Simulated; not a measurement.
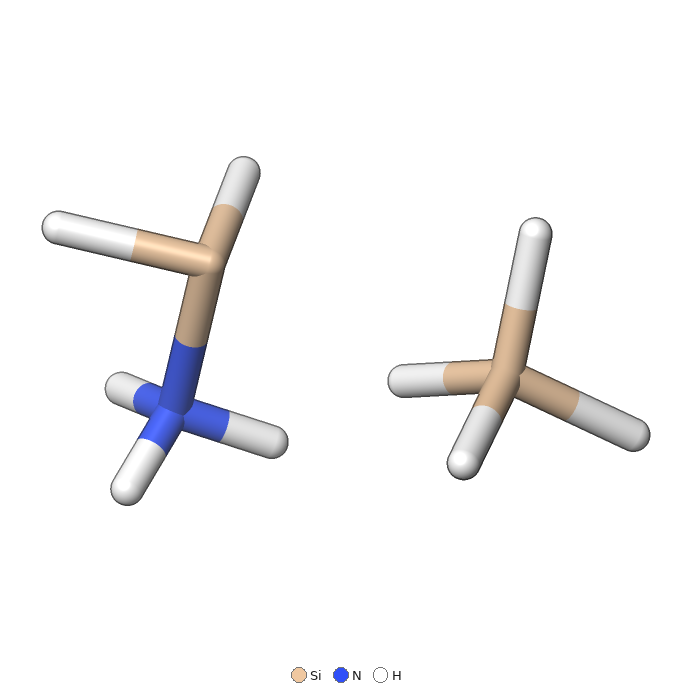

(Drawn from a calculation with the program.)

Rendered structure (stick style). Every bond is drawn as one stick, whatever its order.

Geometry: start.

Q: What is the molecular formula?

A: H9NSi2, 12 atoms: 9 hydrogen, 1 nitrogen and 2 silicon. Judged by distances it falls into 2 fragments: H5NSi, SiH4.

Q: How many bonds of each kind are drawn?

A: 6 Si–H, 3 N–H, 1 N–Si. Sticks follow a distance rule.

Time and hardware: the PBE0-D4/def2-SVP run behind this (12 atoms in its input) took 46 s on 4 threads of Arm Neoverse V2. The host was shared, so the time is rough. The program was a development build.
